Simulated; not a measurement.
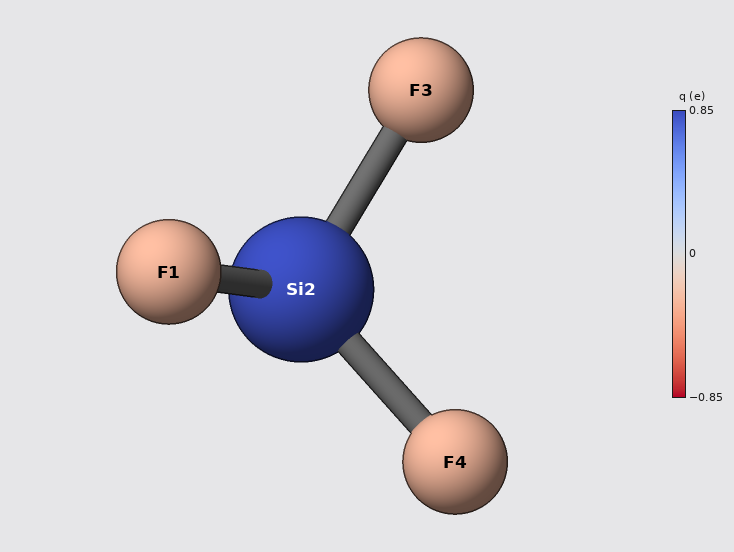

Atoms are coloured by their Mulliken charges. Charge 0, doublet. Computed geometry: PBE-D4/def2-SVP optimisation. No frequency run is at hand to confirm it as a minimum. Method: UKS PBE-D4/def2-SVP.

List the Mulliken charges.

```tsv
atom	value (e)
F1	−0.28
Si2	0.83
F3	−0.28
F4	−0.28
```

Mulliken values depend strongly on the basis set and can even reverse the polarity of a bond.

Cost: the run behind this (4 atoms in its input) took 20 s of wall time on 2 threads of Arm Neoverse V1. The host was shared, so the time is rough. The program was a development build.
